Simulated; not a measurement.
# CdAs: which structure is lowest, part 2 of 3

2 trial structures of CdAs are relaxed, then compared.

DFT PBE, scalar-relativistic, plane waves, PAW. The steps go on from the part before.

### Step 4. The relaxation (candidate A)

Contents of input.yaml:

```yaml
crystal:
  lattice:
    - [5.1618854762, 0.0, 0.0]
    - [0.0, 3.3360842493, 0.0]
    - [0.0, 0.0, 5.1557721001]
  atoms:
    - { symbol: Cd, position: [0.75, 0.0, 0.6388076379] }
    - { symbol: Cd, position: [0.25, 0.0, 0.3611923621] }
    - { symbol: As, position: [0.75, 0.5, 0.1039570638] }
    - { symbol: As, position: [0.25, 0.5, 0.8960429362] }
basis:
  ecutwfc: 420
kpoints:
  mp_grid: { grid: [10, 14, 10] }
hamiltonian:
  xc: pbe
scf:
  occupations: { method: gaussian, width: 0.1 }
output:
  forces: true
  stress: true
  eigenvalues: true
relax:
  adjacent_minimum: "off"
  f_tol: 0.01
  max_steps: 80
  cell: { stress_tol: 0.05 }
```

On the command line:

```sh
$ dft run input.yaml --threads 1 --pin off --max-ram 2560MiB --backend cpu --events-out ev --progress --plain --runs-dir out
```

Log:

```text
Warning: RAYON_NUM_THREADS=1 ignored (pool sized by the plan → 1); use --threads N
Engine: dft, x86_64-unknown-linux-gnu
Pseudopotentials: kind: paw
Pseudopotential: Cd, paw, valence charge 20, recommended cutoff 420 eV (normal), Cd.paw
Pseudopotential: As, paw, valence charge 15, recommended cutoff 420 eV (normal), As.paw
Functional definition: PBE
  parameter kappa = 0.804
  parameter beta = 0.06672455060314922
  exchange = pbe_x(kappa = kappa, mu = beta*pi^2/3)
  correlation = pbe_c(beta = beta)
Crystal: 4 atoms, lattice volume = 88.785 Å³
Basis set: ecut = 420 eV, 1731 PW (Γ), exchange–correlation on 72×48×72 points (8 copies of the dense FFT grid, shifted against one another)
Bands: 42, of which v1, the nominal top of the filled ones, is band 35 counted from 1 (34 counted from 0)
Symmetry: 8 space group operations
Space group: Pmma (ITA 51), of the structure as read, at distance tolerance 4.5e-5 Å
k-points: 288 of 1400
Non-local potential: Cd, projectors of the file, l = 0: 3, l = 1: 2, l = 2: 2, l = 3: 1
Non-local potential: As, projectors of the file, l = 0: 2, l = 1: 2, l = 2: 3, l = 3: 1
PAW form: soft (Blöchl's): semilocal exchange-correlation on the pseudo side does not see the compensation charge
PAW one-centre angular grid: Cd, 590 points (default); XC on 64 Gauss nodes
PAW one-centre angular grid: As, 590 points (default); XC on 64 Gauss nodes
Initial density: superposition of atomic densities (neutral atoms: chi_scale 0, normalization atom), corrected by the library's trained network
Initial wavefunctions: pseudopotential atomic-orbital guess
Functional: x = pbe(κ = 0.804, μ = 0.2195149727645171), c = pbe(β = 0.06672455060314922)
SCF iter   1: F=—  HF=-26220.263765 eV  |F-HF|=—  |Δ(HF+E_count)|=         —  Δρ=1.20e-3  dr2=1.60e-3  ethr=1.77e-3  ⟨swp⟩=6.1  Hψ=41917  notcnv=0  defer=35
preconditioner: auto → Kerker (q_TF=auto, 2.622 Å⁻¹)  [metal: Δε(μ)=0.007 eV  Ē_g=10.859 eV  σ=0.100 eV  W_gap=0.04  n_scr=30 (ndim 8)  ℏωp=23.0 eV  f_vac=0.000  D(μ)=1.72/eV (n_scr^D=8)]
SCF iter   2: F=—  HF=-26220.264689 eV  |F-HF|=—  |Δ(HF+E_count)|=   9.24e-4  Δρ=7.59e-4  dr2=6.12e-4  ethr=2.28e-6  ⟨swp⟩=2.0  Hψ=18598  notcnv=0  defer=39
SCF iter   3: F=—  HF=-26220.264834 eV  |F-HF|=—  |Δ(HF+E_count)|=   1.45e-4  Δρ=1.82e-4  dr2=6.79e-5  ethr=8.74e-7  ⟨swp⟩=2.7  Hψ=18368  notcnv=0  defer=39
SCF iter   4: F=—  HF=-26220.264862 eV  |F-HF|=—  |Δ(HF+E_count)|=   2.83e-5  Δρ=8.06e-5  dr2=9.88e-6  ethr=9.70e-8  ⟨swp⟩=2.0  Hψ=19247  notcnv=0  defer=39
SCF iter   5: F=—  HF=-26220.264862 eV  |F-HF|=—  |Δ(HF+E_count)|=   1.76e-7  Δρ=3.21e-5  dr2=1.37e-6  ethr=1.41e-8  ⟨swp⟩=2.8  Hψ=18699  notcnv=0  defer=39
SCF iter   6: F=—  HF=-26220.264862 eV  |F-HF|=—  |Δ(HF+E_count)|=   4.18e-8  Δρ=1.23e-5  dr2=2.01e-7  ethr=1.95e-9  ⟨swp⟩=2.0  Hψ=19274  notcnv=0  defer=39
SCF iter   7: F=-26220.264862 eV  HF=-26220.264862 eV  |F-HF|=1.34e-8  |Δ(HF+E_count)|=   2.60e-8  Δρ=5.02e-6  dr2=3.40e-8  ethr=1.43e-10  ⟨swp⟩=7.3  Hψ=46265  notcnv=0
SCF 1 converged in 7 iterations: F = -26220.264862 eV  dr2 = 3.40e-8
relax step   1: F+E_penalty+E_count = -26220.26486211 eV  Δ(F+E_penalty+E_count) = +0.000e0 eV  max|allowed force component| = 1.071e-1 eV/Å  Δτ_max = 0.0000 Å  P = +0.198 GPa  Ω = 88.785 Å³  (7 SCF iters, dr2 threshold 1.00e-7 eV, accepted)
Crystal: 4 atoms, lattice volume = 89.510 Å³
Basis set: ecut = 420 eV, 1763 PW (Γ), exchange–correlation on 72×48×72 points (8 copies of the dense FFT grid, shifted against one another)
Initial density: handed on by an earlier stage of this run
Initial wavefunctions: those handed on with the density
iter 1 solved again at ethr=5.25e-6 eV; its pass at ethr=3.10e-3 eV (dr2=3.68e-3 eV) is discarded
SCF iter   1: F=—  HF=-26220.302609 eV  |F-HF|=—  |Δ(HF+E_count)|=         —  Δρ=2.28e-3  dr2=3.82e-3  ethr=5.25e-6  ⟨swp⟩=2.0  Hψ=63151  notcnv=0
preconditioner: auto → Kerker (q_TF=auto, 2.619 Å⁻¹)  [metal: Δε(μ)=0.003 eV  Ē_g=10.856 eV  σ=0.100 eV  W_gap=0.02  n_scr=30 (ndim 8)  ℏωp=22.9 eV  f_vac=0.000  D(μ)=1.69/eV (n_scr^D=8)]
SCF iter   2: F=—  HF=-26220.301856 eV  |F-HF|=—  |Δ(HF+E_count)|=   7.53e-4  Δρ=1.34e-3  dr2=1.46e-3  ethr=5.25e-6  ⟨swp⟩=1.0  Hψ=12106  notcnv=0
SCF iter   3: F=—  HF=-26220.301500 eV  |F-HF|=—  |Δ(HF+E_count)|=   3.57e-4  Δρ=2.20e-4  dr2=6.29e-5  ethr=2.09e-6  ⟨swp⟩=2.0  Hψ=19630  notcnv=0
SCF iter   4: F=—  HF=-26220.301518 eV  |F-HF|=—  |Δ(HF+E_count)|=   1.83e-5  Δρ=7.70e-5  dr2=6.69e-6  ethr=8.98e-8  ⟨swp⟩=2.0  Hψ=19863  notcnv=0
SCF iter   5: F=—  HF=-26220.301514 eV  |F-HF|=—  |Δ(HF+E_count)|=   4.39e-6  Δρ=2.71e-5  dr2=1.01e-6  ethr=9.55e-9  ⟨swp⟩=2.0  Hψ=19900  notcnv=0
SCF iter   6: F=-26220.301514 eV  HF=-26220.301514 eV  |F-HF|=4.39e-8  |Δ(HF+E_count)|=   1.01e-7  Δρ=1.32e-5  dr2=1.56e-7  ethr=5.71e-10  ⟨swp⟩=5.8  Hψ=51599  notcnv=0
SCF 2 converged in 6 iterations: F = -26220.301514 eV  dr2 = 1.56e-7
relax step   2: F+E_penalty+E_count = -26220.30151362 eV  Δ(F+E_penalty+E_count) = -3.665e-2 eV  max|allowed force component| = 5.784e-2 eV/Å  Δτ_max = 0.0370 Å  P = -0.000 GPa  Ω = 89.510 Å³  energy of the carried Pulay correction = -1.973e-4 eV  (6 SCF iters, dr2 threshold 4.00e-7 eV, accepted)
Crystal: 4 atoms, lattice volume = 89.788 Å³
Basis set: ecut = 420 eV, 1777 PW (Γ), exchange–correlation on 72×48×72 points (8 copies of the dense FFT grid, shifted against one another)
iter 1 solved again at ethr=3.44e-5 eV; its pass at ethr=3.10e-3 eV (dr2=2.41e-2 eV) is discarded
SCF iter   1: F=—  HF=-26220.367939 eV  |F-HF|=—  |Δ(HF+E_count)|=         —  Δρ=5.77e-3  dr2=2.42e-2  ethr=3.44e-5  ⟨swp⟩=1.9  Hψ=69526  notcnv=0
preconditioner: auto → Kerker (q_TF=auto, 2.617 Å⁻¹)  [metal: Δε(μ)=0.006 eV  Ē_g=10.897 eV  σ=0.100 eV  W_gap=0.04  n_scr=30 (ndim 8)  ℏωp=22.9 eV  f_vac=0.000  D(μ)=2.10/eV (n_scr^D=10)]
SCF iter   2: F=—  HF=-26220.364354 eV  |F-HF|=—  |Δ(HF+E_count)|=   3.58e-3  Δρ=3.24e-3  dr2=9.39e-3  ethr=3.44e-5  ⟨swp⟩=1.0  Hψ=12102  notcnv=0
SCF iter   3: F=—  HF=-26220.362960 eV  |F-HF|=—  |Δ(HF+E_count)|=   1.39e-3  Δρ=6.24e-4  dr2=6.46e-4  ethr=1.34e-5  ⟨swp⟩=2.0  Hψ=16206  notcnv=0
SCF iter   4: F=—  HF=-26220.362876 eV  |F-HF|=—  |Δ(HF+E_count)|=   8.40e-5  Δρ=2.10e-4  dr2=5.26e-5  ethr=9.23e-7  ⟨swp⟩=2.0  Hψ=20212  notcnv=0
SCF iter   5: F=—  HF=-26220.362927 eV  |F-HF|=—  |Δ(HF+E_count)|=   5.15e-5  Δρ=1.25e-4  dr2=1.49e-5  ethr=7.52e-8  ⟨swp⟩=2.0  Hψ=21187  notcnv=0
SCF iter   6: F=—  HF=-26220.362926 eV  |F-HF|=—  |Δ(HF+E_count)|=   7.88e-7  Δρ=4.64e-5  dr2=3.46e-6  ethr=2.12e-8  ⟨swp⟩=2.0  Hψ=20079  notcnv=0
SCF iter   7: F=—  HF=-26220.362926 eV  |F-HF|=—  |Δ(HF+E_count)|=   1.71e-7  Δρ=1.89e-5  dr2=4.97e-7  ethr=4.95e-9  ⟨swp⟩=2.0  Hψ=20018  notcnv=0
SCF iter   8: F=-26220.362926 eV  HF=-26220.362926 eV  |F-HF|=3.89e-8  |Δ(HF+E_count)|=   6.15e-9  Δρ=9.27e-6  dr2=7.49e-8  ethr=5.71e-10  ⟨swp⟩=5.8  Hψ=51434  notcnv=0
SCF 3 converged in 8 iterations: F = -26220.362926 eV  dr2 = 7.49e-8
relax step   3: F+E_penalty+E_count = -26220.36292625 eV  Δ(F+E_penalty+E_count) = -6.141e-2 eV  max|allowed force component| = 1.299e-1 eV/Å  Δτ_max = 0.1120 Å  P = +0.100 GPa  Ω = 89.788 Å³  energy of the carried Pulay correction = -2.725e-4 eV  (8 SCF iters, dr2 threshold 4.00e-7 eV, accepted)
[... from here on, the SCF cycles and remarks between the steps are left out ...]
relax step   4: F+E_penalty+E_count = -26220.43451169 eV  Δ(F+E_penalty+E_count) = -7.159e-2 eV  max|allowed force component| = 2.313e-1 eV/Å  Δτ_max = 0.0809 Å  P = +1.314 GPa  Ω = 89.495 Å³  energy of the carried Pulay correction = -1.932e-4 eV  (8 SCF iters, dr2 threshold 4.00e-7 eV, accepted)
relax step   5: F+E_penalty+E_count = -26220.53422924 eV  Δ(F+E_penalty+E_count) = -9.972e-2 eV  max|allowed force component| = 8.654e-2 eV/Å  Δτ_max = 0.0624 Å  P = -0.658 GPa  Ω = 92.277 Å³  energy of the carried Pulay correction = -9.358e-4 eV  (7 SCF iters, dr2 threshold 4.00e-7 eV, accepted)
relax step   6: F+E_penalty+E_count = -26220.63022617 eV  Δ(F+E_penalty+E_count) = -9.600e-2 eV  max|allowed force component| = 3.463e-2 eV/Å  Δτ_max = 0.0196 Å  P = +0.506 GPa  Ω = 90.600 Å³  energy of the carried Pulay correction = -4.910e-4 eV  (7 SCF iters, dr2 threshold 4.00e-7 eV, accepted)
relax step   7: F+E_penalty+E_count = -26220.63711385 eV  Δ(F+E_penalty+E_count) = -6.888e-3 eV  max|allowed force component| = 1.908e-1 eV/Å  Δτ_max = 0.0374 Å  P = -0.590 GPa  Ω = 91.635 Å³  energy of the carried Pulay correction = -7.665e-4 eV  (7 SCF iters, dr2 threshold 4.00e-7 eV, accepted)
relax step   8: F+E_penalty+E_count = -26220.66594123 eV  Δ(F+E_penalty+E_count) = -2.883e-2 eV  max|allowed force component| = 1.669e-2 eV/Å  Δτ_max = 0.1942 Å  P = -0.362 GPa  Ω = 90.598 Å³  energy of the carried Pulay correction = -4.906e-4 eV  (8 SCF iters, dr2 threshold 4.00e-7 eV, accepted)
relax step   9: F+E_penalty+E_count = -26220.66899500 eV  Δ(F+E_penalty+E_count) = -3.054e-3 eV  max|allowed force component| = 2.099e-2 eV/Å  Δτ_max = 0.0309 Å  P = -0.091 GPa  Ω = 90.050 Å³  energy of the carried Pulay correction = -3.432e-4 eV  (6 SCF iters, dr2 threshold 4.00e-7 eV, accepted)
relax step  10: F+E_penalty+E_count = -26220.66982422 eV  Δ(F+E_penalty+E_count) = -8.292e-4 eV  max|allowed force component| = 5.676e-3 eV/Å  Δτ_max = 0.0023 Å  P = +0.005 GPa  Ω = 90.021 Å³  energy of the carried Pulay correction = -3.354e-4 eV  (4 SCF iters, dr2 threshold 4.00e-7 eV, accepted)
relax step  11: F+E_penalty+E_count = -26220.69084922 eV  Δ(F+E_penalty+E_count) = -2.103e-2 eV  max|allowed force component| = 6.449e-3 eV/Å  Δτ_max = 0.0000 Å  P = +0.459 GPa  Ω = 90.021 Å³  stress off target by 1.22e0 GPa  SCF on the basis re-selected at this cell (its energy is not comparable with the rows above)  (8 SCF iters)
relax step  12: F+E_penalty+E_count = -26220.69575560 eV  Δ(F+E_penalty+E_count) = -4.906e-3 eV  max|allowed force component| = 3.603e-2 eV/Å  Δτ_max = 0.0096 Å  P = +0.132 GPa  Ω = 90.701 Å³  energy of the carried Pulay correction = -1.827e-4 eV  (6 SCF iters, dr2 threshold 4.00e-7 eV, accepted)
relax step  13: F+E_penalty+E_count = -26220.69658369 eV  Δ(F+E_penalty+E_count) = -8.281e-4 eV  max|allowed force component| = 6.089e-4 eV/Å  Δτ_max = 0.0123 Å  P = +0.027 GPa  Ω = 90.749 Å³  energy of the carried Pulay correction = -1.969e-4 eV  (5 SCF iters, dr2 threshold 4.00e-7 eV, accepted)
relax step  14: F+E_penalty+E_count = -26220.69658824 eV  Δ(F+E_penalty+E_count) = -4.551e-6 eV  max|allowed force component| = 1.917e-3 eV/Å  Δτ_max = 0.0061 Å  P = -0.031 GPa  Ω = 90.876 Å³  energy of the carried Pulay correction = -2.301e-4 eV  (6 SCF iters, dr2 threshold 1.17e-8 eV, accepted)
iter 1 solved again at ethr=3.91e-8 eV; its pass at ethr=3.10e-3 eV (dr2=2.74e-5 eV) is discarded
SCF iter   1: F=—  HF=-26220.696782 eV  |F-HF|=—  |Δ(HF+E_count)|=         —  Δρ=3.57e-5  dr2=1.88e-7  ethr=3.91e-8  ⟨swp⟩=3.0  Hψ=71186  notcnv=0
preconditioner: auto → Kerker (q_TF=auto, 2.612 Å⁻¹)  [metal: Δε(μ)=0.012 eV  Ē_g=11.076 eV  σ=0.100 eV  W_gap=0.07  n_scr=28 (ndim 8)  ℏωp=22.7 eV  f_vac=0.000  D(μ)=1.34/eV (n_scr^D=6)]
SCF iter   2: F=—  HF=-26220.696810 eV  |F-HF|=—  |Δ(HF+E_count)|=   2.79e-5  Δρ=1.82e-5  dr2=5.18e-8  ethr=2.69e-10  ⟨swp⟩=2.0  Hψ=21568  notcnv=0
SCF iter   3: F=—  HF=-26220.696811 eV  |F-HF|=—  |Δ(HF+E_count)|=   3.58e-7  Δρ=3.94e-6  dr2=4.61e-9  ethr=7.40e-11  ⟨swp⟩=2.2  Hψ=17470  notcnv=0
SCF iter   4: F=—  HF=-26220.696811 eV  |F-HF|=—  |Δ(HF+E_count)|=   1.16e-8  Δρ=7.17e-7  dr2=8.73e-10  ethr=6.58e-12  ⟨swp⟩=2.0  Hψ=19832  notcnv=0
SCF iter   5: F=—  HF=-26220.696811 eV  |F-HF|=—  |Δ(HF+E_count)|=  2.55e-11  Δρ=4.08e-7  dr2=4.00e-10  ethr=1.25e-12  ⟨swp⟩=2.0  Hψ=14976  notcnv=0
SCF iter   6: F=-26220.696811 eV  HF=-26220.696811 eV  |F-HF|=1.09e-11  |Δ(HF+E_count)|=  3.64e-12  Δρ=1.26e-7  dr2=3.23e-11  ethr=1.00e-12  ⟨swp⟩=3.0  Hψ=41073  notcnv=0
SCF 15 converged in 6 iterations: F = -26220.696811 eV  dr2 = 3.23e-11
relax step  15: F+E_penalty+E_count = -26220.69681078 eV  Δ(F+E_penalty+E_count) = -2.225e-4 eV  max|allowed force component| = 1.911e-3 eV/Å  Δτ_max = 0.0000 Å  P = -0.032 GPa  Ω = 90.876 Å³  stress off target by 4.32e-2 GPa  SCF on the basis re-selected at this cell (its energy is not comparable with the rows above)  (6 SCF iters)
basis re-selected at this cell: Δ(F+E_penalty+E_count) = -2.225e-4 eV, ΔP = -0.001 GPa vs the last step (what re-selecting the basis moved, of the pressure what is left beyond the Pulay correction that the steps carried, after the strain that the cell walked since its last selection, with what the two solves' SCF thresholds leave and, on support functions, any second-order correction that the steps lacked; it is no measure of the basis error at this ecutwfc). This SCF's stress stands 4.32e-2 GPa from its target on what of the cell is left free (relax.cell.stress_tol is 5.00e-2 GPa) and its largest allowed force component is 1.91e-3 eV/Å (relax.f_tol is 1.00e-2 eV/Å): within both
SCF converged after 6 iterations
Free energy (F): -26220.696811 eV
Harris-Foulkes:  -26220.696811 eV  (|F-HF|=1.09e-11)
Internal energy: -26220.690101 eV  (E = F + TS)
E sigma→0 (E₀):  -26220.693456 eV
Entropy (-TS):   -0.006710 eV (-1.677 meV/atom)
Fermi energy:    11.452710 eV
--- Per-component energies (eV) ---
  E_band       = -1328.021513
  E_kinetic    = 1213.293632
  E_local      = -9605.201332  (includes V_loc(G=0)·N_el)
  E_nonlocal   = -1276.826861
  E_hartree    = 4776.993870
  E_xc         = -511.475079
  E_vxc        = -601.110217  (∫ρ·V_xc dr)
  E_paw        = -11834.132878  (= ΣΔE_a)
  E_vpaw       = -612.164550  (= ΣTr[D̂ρ^β])
  E_aug_tail   = 0.000042  (compensation charges beyond the density's cutoff)
  E_ewald      = -8983.341496
  E_smearing   = -0.006710  (= −TS)
  E_closure    = 0.000000  (closes the sum)
  Σ components = -26220.696811   (vs F -26220.696811, Δ=0.00e0)
--- Forces (eV/Å), atoms counted from 1 ---
  atom   1  Cd    -0.00000000    -0.00000000     0.00014076
  atom   2  Cd     0.00000000     0.00000000    -0.00014076
  atom   3  As    -0.00000000    -0.00000000     0.00191076
  atom   4  As     0.00000000     0.00000000    -0.00191076
  max |Σ_I F_I| component: 0.00e0 eV/Å
--- Stress (GPa, compression-positive) ---
       -0.028603       0.000000      -0.000000
        0.000000      -0.043231       0.000000
       -0.000000       0.000000      -0.024712
  P = ⅓ Tr σ = -0.0322 GPa (-0.322 kbar)
--- Band table (eV; the first three rows and the last of 288) ---
  k-point 0: bands = ["-91.2354", "-91.2330", "-52.3598", "-52.3248", "-52.2680", "-52.2650", "-52.2647", "-52.2618", "-24.2306", "-24.1995", "-24.1906", "-24.1848", "-24.1840", "-24.1832", "-24.1328", "-24.1328", "-24.1285", "-24.1285", "-0.9786", "1.3842", "2.4107", "2.6585", "2.7216", "2.8331", "2.8379", "2.8448", "2.8811", "2.9711", "3.1527", "3.9131", "6.6459", "8.9003", "9.4240", "9.5152", "11.1610", "12.0494", "13.9520", "14.4823", "15.1247", "16.3483", "19.1049", "19.4147"]
  k-point 1: bands = ["-91.2354", "-91.2330", "-52.3598", "-52.3248", "-52.2680", "-52.2650", "-52.2648", "-52.2618", "-24.2306", "-24.1995", "-24.1906", "-24.1848", "-24.1840", "-24.1833", "-24.1328", "-24.1327", "-24.1285", "-24.1284", "-0.9272", "1.4289", "2.4167", "2.6610", "2.7203", "2.8274", "2.8390", "2.8461", "2.8670", "2.9503", "3.1511", "3.8602", "6.7324", "7.9405", "9.6249", "10.4038", "10.8260", "12.1349", "13.8826", "14.3336", "15.5944", "16.4948", "18.8109", "18.9640"]
  k-point 2: bands = ["-91.2354", "-91.2330", "-52.3597", "-52.3249", "-52.2680", "-52.2650", "-52.2648", "-52.2618", "-24.2306", "-24.1995", "-24.1905", "-24.1848", "-24.1840", "-24.1834", "-24.1328", "-24.1327", "-24.1284", "-24.1283", "-0.7833", "1.5527", "2.4352", "2.6675", "2.7171", "2.7813", "2.8326", "2.8553", "2.8669", "2.8980", "3.1470", "3.7004", "6.9076", "6.9731", "9.9349", "10.1245", "11.5385", "12.3666", "12.9945", "15.1799", "16.1640", "16.5740", "17.6679", "18.3993"]
  k-point 287: bands = ["-91.2342", "-91.2342", "-52.3431", "-52.3431", "-52.2657", "-52.2657", "-52.2639", "-52.2639", "-24.2170", "-24.2170", "-24.1921", "-24.1921", "-24.1771", "-24.1771", "-24.1331", "-24.1331", "-24.1270", "-24.1270", "0.5102", "0.5102", "2.3852", "2.3852", "2.8639", "2.8639", "3.0464", "3.0464", "3.2149", "3.2149", "3.7885", "3.7885", "7.8331", "7.8331", "7.8961", "7.8961", "9.2798", "9.2798", "12.4093", "12.4093", "18.4257", "18.4257", "19.0263", "19.0263"]
--- Relaxed structure (13 steps of the walk, 13 accepted, 2 SCFs on fresh bases) ---
  F+E_penalty+E_count = -26220.69681078 eV   max|allowed force component| = 1.911e-3 eV/Å   (the final SCF, on the basis selected at the relaxed cell)
  cell:  # Å, volume = 90.8755 Å³
    - [5.4573924911953915, 7.398447084715691e-32, 3.075258125574594e-32]
    - [4.781555674259055e-32, 3.980945871637132, 8.517937238995859e-19]
    - [3.07161600495551e-32, 1.3164098951167724e-18, 4.182881037599189]
  atoms:
    - { symbol: Cd, position: [0.75, -5.274842311409475e-19, 0.6326590902266764] }
    - { symbol: Cd, position: [0.25, 5.274842311409475e-19, 0.3673409097733239] }
    - { symbol: As, position: [0.75, 0.5, 0.09809727874708164] }
    - { symbol: As, position: [0.25, 0.5, 0.9019027212529183] }
```

It took 6.9 min on 1 thread of Intel Xeon 6975P-C (Granite Rapids), shared host; peak memory 0.98 GiB.

The steps of the relaxation:

| step | E - E(step 1) (eV/cell) | largest force component (eV/Å) | pressure (GPa) | volume (Å³) |
| --- | --- | --- | --- | --- |
| 1 | 0.0000 | 0.1071 | 0.20 | 88.78 |
| 2 | -0.0367 | 0.0578 | 0.00 | 89.51 |
| 3 | -0.0981 | 0.1299 | 0.10 | 89.79 |
| 4 | -0.1696 | 0.2313 | 1.31 | 89.49 |
| 5 | -0.2694 | 0.0865 | -0.66 | 92.28 |
| 6 | -0.3654 | 0.0346 | 0.51 | 90.60 |
| 7 | -0.3723 | 0.1908 | -0.59 | 91.63 |
| 8 | -0.4011 | 0.0167 | -0.36 | 90.60 |
| 9 | -0.4041 | 0.0210 | -0.09 | 90.05 |
| 10 | -0.4050 | 0.0057 | 0.00 | 90.02 |
| 11 | -0.4260 | 0.0064 | 0.46 | 90.02 |
| 12 | -0.4309 | 0.0360 | 0.13 | 90.70 |
| 13 | -0.4317 | 0.0006 | 0.03 | 90.75 |
| 14 | -0.4317 | 0.0019 | -0.03 | 90.88 |
| 15 | -0.4319 | 0.0019 | -0.03 | 90.88 |

Step 1 is the start. Steps 11, 15 each repeat the geometry before them on a plane-wave basis chosen anew, so the energy can jump there without any move.

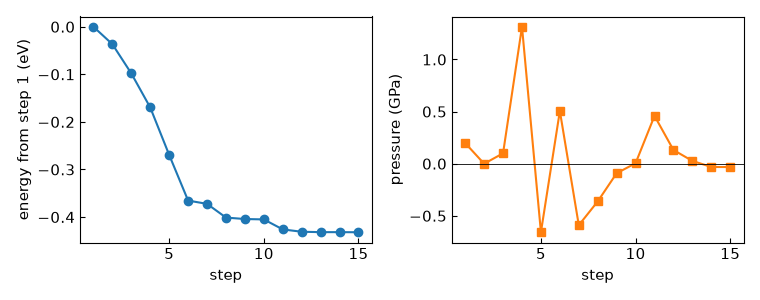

Energy and pressure along the relaxation.

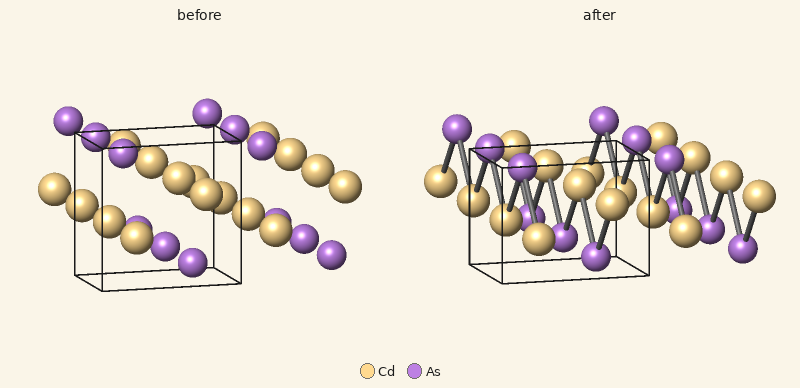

The structure before (left) and after (right) the relaxation, drawn at the same scale.

|  | before | after | change |
| --- | --- | --- | --- |
| a (Å) | 5.162 | 5.457 | +5.7 % |
| b (Å) | 3.336 | 3.981 | +19.3 % |
| c (Å) | 5.156 | 4.183 | -18.9 % |
| volume (Å³/atom) | 22.20 | 22.72 | +2.4 % |
| shortest distance (Å) | 2.795 | 2.784 | -0.4 % |
| space group (0.01 Å) | Pmma | Pmma | same |

The run keeps the 8 symmetry operations of the start, so it could not have lowered the symmetry.

### Step 5. Candidate B: FeO type (R-3m, No. 166)

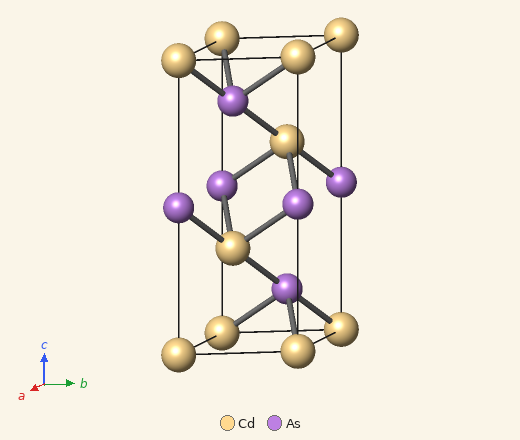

The start of candidate B, seen slightly off an axis (cadmium orange, arsenic purple); 1×1×1 cells, with atoms on the faces drawn twice.

```xyz
2
Lattice="2.0544 1.1861 3.4055 -2.0544 1.1861 3.4055 0.0000 -2.3722 3.4055" Properties=species:S:1:pos:R:3 pbc="T T T"
Cd    0.0000    0.0000    0.0000
As    0.0000    0.0000    5.1083
```

(Continued in part 3 of 3.)
